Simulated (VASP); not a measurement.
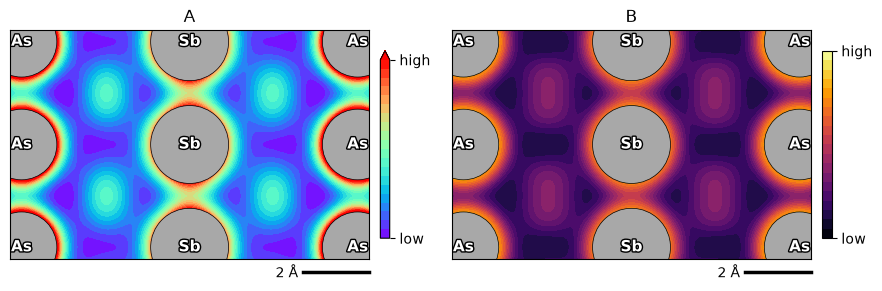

SbAs$_{3}$: 2 fields on the (11̄0) plane of the conventional cell, with unlabelled colour scales. Grey discs cover the atomic cores.

Space group Cmmm; a cell that goes back to a database of computed crystals (as listed there, or changed since), not necessarily the ambient phase; a generated structure, not necessarily the stable one; not relaxed (largest force 0.4 eV/Å); computed pressure about −6 GPa in this cell.

Method: VASP 6.6.1, Kohn-Sham DFT of a periodic cell, PBE, VASP PAW PBE potentials, recommended.

Which field does each panel show? The fields are: electron localisation function and valence pseudo-density.

Panel A: valence pseudo-density. Panel B: electron localisation function. From the grid: Sb–Sb (3.13 Å): ρ is about 0.22 e/Å³ halfway; the ELF is about 0.50 at the midpoint.

Cost: the PBE single point behind this (4 atoms in its input) took 75 s (wall time) on one MPI rank of Intel Xeon Platinum 8259CL (Skylake/Cascade Lake). Launch command: `mpirun -np 1 vasp_std > vasp.out`. The host was shared, so the time is rough.
